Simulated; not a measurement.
## Geometry relaxation, with input and output: Si4H12O4 (part 3 of 3)

Si4H12O4; RKS PBE0-D4/def2-SVP. The input holds or restrains some coordinates.

Geometry of the input (Å):
```
Si -1.3148  0.3829  0.3983
O  -0.4083  -0.2661  -1.2089
Si 0.9361  -0.8090  -1.9144
O  -0.3286  1.6559  0.5684
Si 1.1681  2.2053  0.8399
O  -0.8551  -0.9451  1.2049
Si 0.0606  -2.2338  1.5432
H  -2.4468  0.6968  1.2728
H  -1.4112  0.2684  -1.6117
O  -2.3524  0.7884  -1.0898
H  1.0466  -2.2566  -1.7185
H  0.7361  -0.4800  -3.3329
H  2.1170  -0.1206  -1.3850
H  2.0063  1.1772  1.4554
H  1.7047  2.6257  -0.4591
H  0.9481  3.3444  1.7297
H  -0.3212  -3.3165  0.6328
H  -0.2922  -2.5376  2.9298
H  1.4814  -1.9041  1.3986
H  -2.4745  1.7245  -1.2536
```

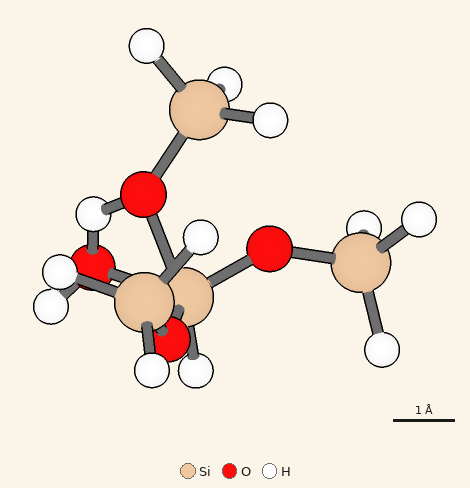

The geometry at step 18 of the log (ball-and-stick view, seen at a tilt).

Trajectory as extended XYZ, continued
```
20
Properties=species:S:1:pos:R:3:forces:R:3 step=14 energy=-39861.26733
Si   -1.2279    0.4338    0.4601   -0.4863   0.0563  -0.0410
O    -0.0841    0.3240   -1.1229    0.0816  -0.0860  -0.2882
Si    1.0719   -0.7578   -1.6958   -0.1973  -0.0110   0.0102
O    -0.4164    1.8061    0.9316    0.1612  -0.0914   0.0067
Si    1.0755    2.4863    0.6174    0.0229   0.0371  -0.1142
O    -0.7183   -1.0666    0.9381    0.1682  -0.0764  -0.0328
Si   -0.0944   -2.5083    1.4687   -0.0459   0.2903  -0.0502
H    -2.4446    0.5779    1.3206    0.0900  -0.0280  -0.0344
H    -1.1615    0.6061   -1.5848    0.3053  -0.0506   0.0490
O    -2.2457    0.6345   -1.0824    0.1329  -0.0499   0.3695
H     0.5649   -2.1722   -1.6564    0.0659   0.1507   0.0055
H     1.3556   -0.3871   -3.1160    0.0125  -0.0164   0.0545
H     2.3109   -0.6395   -0.8727   -0.0613  -0.0142  -0.0223
H     2.1839    1.4871    0.8232   -0.1651   0.1430  -0.0438
H     1.1595    3.0446   -0.7798   -0.0230  -0.1138   0.2050
H     1.2559    3.6230    1.5749   -0.0091  -0.1144  -0.0403
H    -0.6885   -3.6274    0.6783   -0.0197   0.0149   0.0453
H    -0.3904   -2.6964    2.9263    0.0123   0.0130  -0.1270
H     1.3913   -2.5148    1.2621   -0.0907  -0.0083   0.0503
H    -2.8976    1.3469   -1.0907    0.0458  -0.0450  -0.0018
20
Properties=species:S:1:pos:R:3:forces:R:3 step=15 energy=-39861.31676
Si   -1.1773    0.4146    0.4421   -0.3566   0.1498  -0.2541
O    -0.0534    0.3987   -1.1588   -0.0814   0.0602  -0.2898
Si    1.0443   -0.7602   -1.6817    0.0115   0.0214  -0.0523
O    -0.3933    1.7767    0.9684   -0.0933  -0.0409   0.0414
Si    1.0504    2.5165    0.5986    0.0999   0.0322  -0.0323
O    -0.5511   -1.0637    0.8285    0.0975  -0.1051   0.0030
Si   -0.0843   -2.5073    1.4792   -0.0041   0.0279   0.0138
H    -2.3809    0.4518    1.3195   -0.0049  -0.0107   0.0389
H    -1.1430    0.6609   -1.6035    0.3731  -0.0675   0.0781
O    -2.2182    0.6386   -1.0817    0.0647  -0.0416   0.3797
H     0.4428   -2.1264   -1.7158   -0.0073  -0.0006  -0.0111
H     1.4538   -0.3842   -3.0688    0.0000  -0.0048   0.0308
H     2.2321   -0.7527   -0.7840   -0.0097  -0.0118   0.0064
H     2.1833    1.5432    0.6698   -0.0087   0.0268  -0.0206
H     1.0279    3.1520   -0.7541   -0.0219  -0.0063   0.0311
H     1.2703    3.5821    1.6191   -0.0059  -0.0066   0.0009
H    -0.7395   -3.6170    0.7271   -0.0051  -0.0121   0.0179
H    -0.4547   -2.5972    2.9237   -0.0226   0.0243  -0.0210
H     1.4003   -2.6382    1.3528   -0.0443  -0.0056   0.0118
H    -2.9096    1.3118   -1.0803    0.0193  -0.0289   0.0276
20
Properties=species:S:1:pos:R:3:forces:R:3 step=16 energy=-39861.35021
Si   -1.1123    0.3827    0.4088   -0.3627  -0.1156  -0.0283
O    -0.0257    0.4522   -1.2161   -0.5134   0.1233  -0.0417
Si    1.0492   -0.7474   -1.7026    0.1009  -0.0396  -0.0761
O    -0.3707    1.7477    0.9793   -0.0311  -0.0072  -0.0176
Si    1.0369    2.5474    0.5810    0.0665   0.0422  -0.0116
O    -0.4026   -1.0938    0.6980    0.0398  -0.0582  -0.0035
Si   -0.1134   -2.5113    1.5083   -0.0006   0.0674  -0.0225
H    -2.2782    0.3157    1.3393    0.0078   0.0092   0.0009
H    -1.1498    0.6734   -1.5919    0.4758   0.0510  -0.2713
O    -2.2211    0.6148   -1.0650    0.2876  -0.1261   0.5548
H     0.3920   -2.0782   -1.8622   -0.0205   0.0184  -0.0138
H     1.5769   -0.3204   -3.0337    0.0072  -0.0076   0.0132
H     2.1751   -0.8458   -0.7300   -0.0487   0.0175  -0.0301
H     2.1966    1.6066    0.5362   -0.0024   0.0180  -0.0080
H     0.9201    3.2563   -0.7266   -0.0167   0.0125  -0.0060
H     1.2766    3.5591    1.6508   -0.0006  -0.0131  -0.0001
H    -0.8246   -3.6297    0.8199    0.0035   0.0186   0.0203
H    -0.5598   -2.4401    2.9319   -0.0289   0.0311  -0.0201
H     1.3590   -2.7622    1.4702   -0.0404  -0.0208   0.0158
H    -2.9243    1.2732   -0.9958    0.0769  -0.0211  -0.0543
20
Properties=species:S:1:pos:R:3:forces:R:3 step=17 energy=-39861.35920
Si   -1.0508    0.3352    0.4083   -0.3229  -0.1454  -0.2685
O    -0.0115    0.4873   -1.2417   -0.0806  -0.0170  -0.1317
Si    1.0512   -0.7239   -1.7484    0.1123  -0.0684   0.0119
O    -0.3418    1.7100    0.9973    0.1087   0.0243  -0.0404
Si    1.0232    2.5744    0.5605   -0.0001   0.0170  -0.0276
O    -0.2795   -1.1360    0.6247   -0.0510  -0.3135   0.2961
Si   -0.1375   -2.5263    1.5625   -0.0792   0.4322  -0.1407
H    -2.1976    0.2043    1.3679    0.0993  -0.0061  -0.1000
H    -1.1370    0.6978   -1.6192    0.4988  -0.0322   0.0690
O    -2.1803    0.5849   -1.0468   -0.2003   0.0570   0.5894
H     0.3258   -2.0108   -2.0237    0.1257   0.1480   0.0199
H     1.6715   -0.2456   -3.0308   -0.0745  -0.0399   0.1250
H     2.1216   -0.9053   -0.7145   -0.1046  -0.0054  -0.2157
H     2.2187    1.6780    0.4125   -0.1260   0.0970  -0.0156
H     0.8036    3.3577   -0.7015    0.0204  -0.1050   0.1268
H     1.2812    3.5363    1.6753    0.0052  -0.0354  -0.0504
H    -0.8922   -3.6423    0.9129    0.0075   0.0632   0.0294
H    -0.6875   -2.3011    2.9522    0.1736  -0.0347  -0.2903
H     1.3193   -2.9001    1.6048   -0.2397   0.1079   0.0700
H    -2.9004    1.2257   -0.9525    0.1275  -0.1436  -0.0565
20
Properties=species:S:1:pos:R:3:forces:R:3 step=18 energy=-39861.40043
Si   -1.0076    0.2937    0.4259   -0.3642   0.0608  -0.4136
O     0.0248    0.4760   -1.2254   -0.1896   0.0100  -0.1168
Si    1.0879   -0.7132   -1.7872   -0.0381   0.1169  -0.0385
O    -0.2935    1.6506    1.0408    0.0387   0.0694  -0.0019
Si    1.0042    2.5840    0.5547    0.0098   0.0157   0.0201
O    -0.2371   -1.1743    0.5939   -0.0146  -0.0569   0.0470
Si   -0.2017   -2.5137    1.5792   -0.0047  -0.0428   0.0573
H    -2.1403    0.1334    1.3861    0.0005  -0.0073   0.0059
H    -1.1072    0.6907   -1.5806    0.4961  -0.0372  -0.0544
O    -2.1520    0.5684   -1.0130    0.0795  -0.0848   0.5121
H     0.3915   -1.9973   -2.0801   -0.0325  -0.0244  -0.0034
H     1.6535   -0.1885   -3.0652    0.0078   0.0115  -0.0293
H     2.1922   -0.9207   -0.8170    0.0413   0.0114   0.0299
H     2.2223    1.7556    0.3162    0.0044  -0.0049  -0.0156
H     0.6803    3.3767   -0.6679   -0.0118  -0.0114  -0.0060
H     1.2856    3.5314    1.6714   -0.0023   0.0046   0.0072
H    -0.9885   -3.6128    0.9484   -0.0060  -0.0159   0.0085
H    -0.7651   -2.2097    2.9298   -0.0024   0.0057  -0.0300
H     1.2218   -2.9353    1.7153   -0.0088  -0.0107   0.0115
H    -2.8714    1.2049   -0.9255   -0.0030  -0.0095   0.0101
20
Properties=species:S:1:pos:R:3:forces:R:3 step=19 energy=-39861.40896
Si   -0.9913    0.2775    0.4343   -0.3019   0.0394  -0.3925
O     0.0301    0.4669   -1.2231   -0.2499   0.0892  -0.1244
Si    1.1092   -0.6826   -1.8218   -0.0135  -0.0094  -0.0110
O    -0.2685    1.6354    1.0434    0.0006   0.0035   0.0039
Si    1.0118    2.5850    0.5450   -0.0008   0.0053   0.0067
O    -0.2300   -1.1988    0.5972   -0.0142  -0.0469   0.0593
Si   -0.2374   -2.5278    1.6033   -0.0160   0.0456  -0.0191
H    -2.1165    0.1216    1.4047   -0.0013   0.0043  -0.0017
H    -1.1041    0.6804   -1.5720    0.5040  -0.0240  -0.0453
O    -2.1444    0.5547   -0.9971    0.0790  -0.1066   0.5469
H     0.4323   -1.9828   -2.1009    0.0070   0.0046  -0.0145
H     1.6350   -0.1374   -3.1097   -0.0004   0.0039   0.0008
H     2.2345   -0.8678   -0.8678    0.0171   0.0075  -0.0024
H     2.2363    1.7729    0.2825    0.0019  -0.0001  -0.0080
H     0.6587    3.3757   -0.6710   -0.0044  -0.0024  -0.0029
H     1.2974    3.5317    1.6617   -0.0008   0.0003  -0.0006
H    -1.0077   -3.6332    0.9626   -0.0037  -0.0058   0.0028
H    -0.8505   -2.1941    2.9232   -0.0091  -0.0031   0.0014
H     1.1750   -2.9596    1.8024    0.0026  -0.0028   0.0056
H    -2.8700    1.1823   -0.8969    0.0040  -0.0025  -0.0051
20
Properties=species:S:1:pos:R:3:forces:R:3 step=20 energy=-39861.41077
Si   -0.9550    0.2479    0.4475   -0.3566   0.1090  -0.3669
O     0.0442    0.4574   -1.2209   -0.2661  -0.0023  -0.0746
Si    1.1351   -0.6511   -1.8709    0.0934   0.0422  -0.0830
O    -0.2266    1.6044    1.0560    0.0368  -0.0071  -0.0129
Si    1.0158    2.5893    0.5292   -0.0054  -0.0025  -0.0114
O    -0.2070   -1.2364    0.6058   -0.0052  -0.0225   0.0607
Si   -0.2943   -2.5387    1.6490    0.0097  -0.0081  -0.0653
H    -2.0734    0.1004    1.4277   -0.0011  -0.0119   0.0109
H    -1.0951    0.6681   -1.5547    0.4713  -0.0146  -0.0400
O    -2.1270    0.5328   -0.9670    0.1093  -0.1296   0.5131
H     0.4959   -1.9647   -2.1800   -0.0024   0.0240   0.0563
H     1.6153   -0.0598   -3.1585   -0.0168  -0.0064   0.0214
H     2.2982   -0.8091   -0.9539   -0.0554  -0.0333   0.0027
H     2.2543    1.8134    0.2175   -0.0274   0.0135   0.0041
H     0.6034    3.3846   -0.6673    0.0049  -0.0210   0.0168
H     1.3108    3.5326    1.6464    0.0027  -0.0029  -0.0005
H    -1.0441   -3.6504    0.9936   -0.0047   0.0068  -0.0103
H    -0.9902   -2.1731    2.9221    0.0565   0.0181  -0.0452
H     1.0986   -2.9976    1.9314   -0.0543   0.0466   0.0244
H    -2.8589    1.1504   -0.8529    0.0108   0.0020  -0.0004
20
Properties=species:S:1:pos:R:3:forces:R:3 step=21 energy=-39861.41181
Si   -0.9464    0.2412    0.4509   -0.3447   0.0853  -0.3742
O     0.0481    0.4555   -1.2197   -0.2482   0.0522  -0.1216
Si    1.1447   -0.6390   -1.8847   -0.0165  -0.0321   0.0810
O    -0.2140    1.5946    1.0612    0.0336   0.0088  -0.0098
Si    1.0158    2.5900    0.5250   -0.0172  -0.0284  -0.0152
O    -0.2010   -1.2444    0.6018   -0.0104  -0.0209   0.0222
Si   -0.3064   -2.5451    1.6434    0.0519   0.0721   0.0273
H    -2.0601    0.0902    1.4362   -0.0090   0.0010   0.0023
H    -1.0920    0.6658   -1.5507    0.4847  -0.0203  -0.0339
O    -2.1220    0.5275   -0.9603    0.1052  -0.1294   0.5182
H     0.5026   -1.9564   -2.1663    0.0001   0.0186  -0.0437
H     1.6134   -0.0389   -3.1719    0.0055  -0.0275   0.0371
H     2.2908   -0.8193   -0.9512    0.0098   0.0292  -0.0481
H     2.2557    1.8235    0.1979   -0.0172   0.0139   0.0056
H     0.5843    3.3811   -0.6673    0.0082  -0.0072   0.0195
H     1.3156    3.5316    1.6421    0.0019   0.0033  -0.0045
H    -1.0527   -3.6552    0.9814    0.0155   0.0018   0.0065
H    -1.0042   -2.1573    2.9081   -0.0042  -0.0214  -0.0410
H     1.0817   -2.9900    1.9677   -0.0509  -0.0070  -0.0302
H    -2.8539    1.1446   -0.8438    0.0019   0.0081   0.0027
20
Properties=species:S:1:pos:R:3:forces:R:3 step=22 energy=-39861.41406
Si   -0.9499    0.2491    0.4556   -0.3247   0.0691  -0.3633
O     0.0405    0.4528   -1.2188   -0.2464   0.0561  -0.0861
Si    1.1404   -0.6499   -1.8641   -0.0163   0.0016  -0.0034
O    -0.2085    1.5997    1.0605   -0.0097  -0.0028  -0.0032
Si    1.0162    2.5942    0.5148    0.0101   0.0041  -0.0044
O    -0.2043   -1.2362    0.6055   -0.0074  -0.0044   0.0114
Si   -0.3004   -2.5457    1.6334   -0.0015  -0.0053   0.0004
H    -2.0602    0.1030    1.4458    0.0006   0.0003  -0.0002
H    -1.1013    0.6610   -1.5453    0.4769  -0.0232  -0.0551
O    -2.1307    0.5288   -0.9525    0.0976  -0.0872   0.5245
H     0.4939   -1.9594   -2.1707    0.0031   0.0054   0.0013
H     1.6326   -0.0529   -3.1418    0.0057  -0.0039  -0.0047
H     2.2834   -0.8300   -0.9294   -0.0016   0.0024   0.0021
H     2.2542    1.8290    0.1824   -0.0022   0.0017  -0.0001
H     0.5779    3.3838   -0.6745   -0.0014  -0.0019   0.0001
H     1.3226    3.5390    1.6274    0.0012   0.0011  -0.0006
H    -1.0217   -3.6604    0.9524    0.0015   0.0000  -0.0022
H    -1.0219   -2.1854    2.8905   -0.0032  -0.0002  -0.0047
H     1.0862   -2.9823    1.9617    0.0032   0.0022  -0.0010
H    -2.8492    1.1618   -0.8330    0.0143  -0.0150  -0.0106
```

Summary

| quantity | value |
| --- | --- |
| outcome | converged under the restraints of the input |
| total energy | −39861.4141 eV |
| mean-field energy | −39860.8702 eV |
| dispersion energy | −0.5439 eV |
| SCF solution under orbital rotations | stable |
| largest force (length of the vector) at the end, held atoms and coordinates included | 0.541 eV/Å |
| dipole moment | 1.92 D |
| hardware | 4 CPU threads and a GPU, shared host |
| wall time | 40 s (CPU time 63 s) |
| peak memory | 1 GiB |

Hardware used: one NVIDIA H100 GPU, with 4 threads of AMD EPYC 7R13. The machine and GPU were shared, and the program was a development build.
